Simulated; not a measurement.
# Structure of PtC

PtC in the cubic space group Pm3̄m, a = 2.771 Å. This is the relaxed structure, by PBEsol.

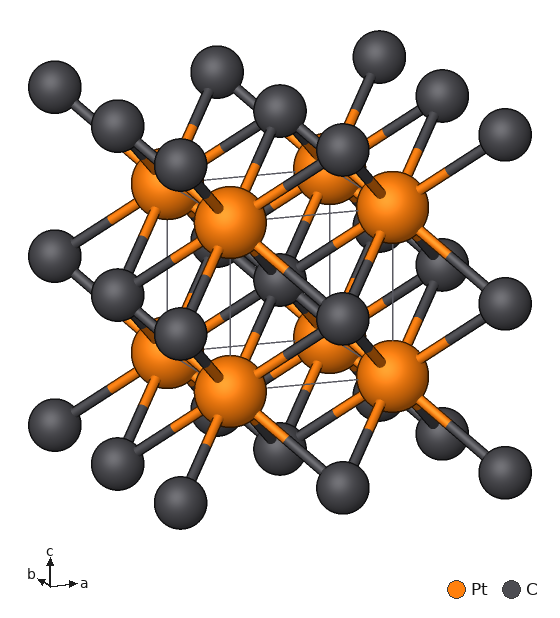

The frame is the conventional cell. Atoms beyond the cell are drawn where they complete the neighbours of those inside.

## Questions

1. How many C atoms surround each Pt, and how are they arranged?
2. And seen from C: to which atoms is it bound?
3. Which formula do these two numbers give?

## Answers

1. Eight C, at the corners of a regular cube, 2.40 Å away.
2. To eight Pt.
3. Each Pt has 8 bonds to C and each C has 8 to Pt, so there is 8/8 = 1 C for each Pt: PtC.

This arrangement was built for the calculation; it isn't taken from a measured crystal.

Run time: 2.6 s on 4 threads of Arm Neoverse V2, shared host (cell relaxation, PBEsol, PtC, 2 atoms, k-mesh 16×16×16, cutoff 420 eV).
